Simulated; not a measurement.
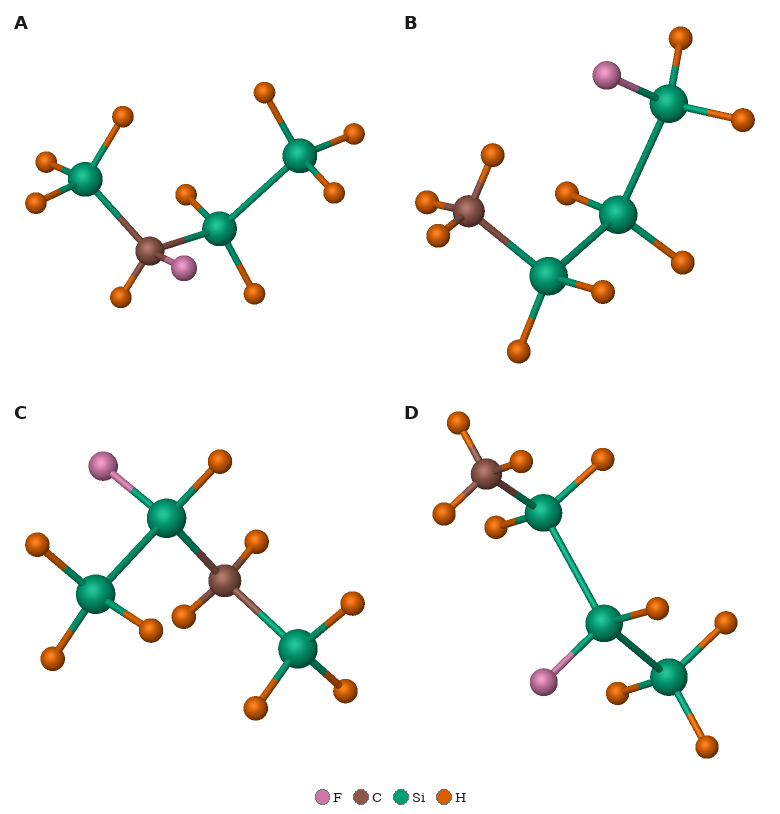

Source: calculation with the program.

Which panel belongs to which SMILES?
(1) C[SiH2][Si@@H](F)[SiH3]
(2) C[SiH2][SiH2][SiH2]F
(3) F[C@@H]([SiH3])[SiH2][SiH3]
(4) F[Si@@H]([SiH3])C[SiH3]

A is (3), B is (2), C is (4), D is (1).

Timing: 4 timed runs behind this needed 8.5 to 45 s of wall time each, on 2 threads of AMD EPYC 7R13, plus one NVIDIA H100 GPU for one of the runs. Shared hosts and GPUs; development build.
